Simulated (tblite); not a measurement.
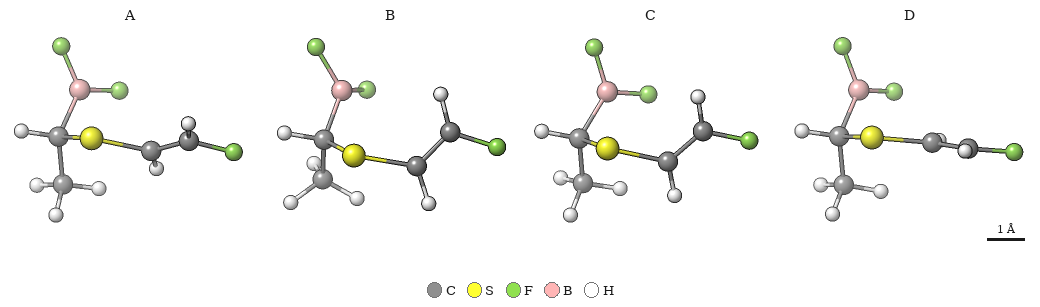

4 geometries from one relaxation of C4H6BF3S, in shuffled order. The picture is a ball-and-stick view, seen at a tilt.

The calculation used GFN2-xTB geometry optimisation, gas phase in tblite. 

Put them in the order of the run, from the start to the converged end.

Answer. B, C, A, D. They are steps 0, 57, 101, 150, at +1.421 eV, +0.078 eV, +0.034 eV relative to the last. The atom that moves furthest after the best rigid fit is an H atom (2.19 Å). Largest moves by element: H 2.19 Å, C 0.79 Å, S 0.50 Å, F 0.42 Å, B 0.26 Å. Among the contacts that change: B–F 1.453 → 1.314 Å, C–S 1.807 → 1.862 Å, C–H 1.145 → 1.093 Å, C–H 1.118 → 1.087 Å. Bond angles that change, for instance: C–S–C 115.4° → 101.9°, F–C–H 122.1° → 112.9°, S–C–B 114.1° → 105.4°. Among other motions, groups turn about C–S by about 95°, C–C by about 30°. Over 150 geometry steps the energy falls by 1.421 eV.

The GFN2-xTB geometry optimisation behind this (15 atoms in its input) took 1.7 s of wall time on one thread of Arm Neoverse N1, with a peak memory of 0.18 GiB. The host was shared with other jobs.
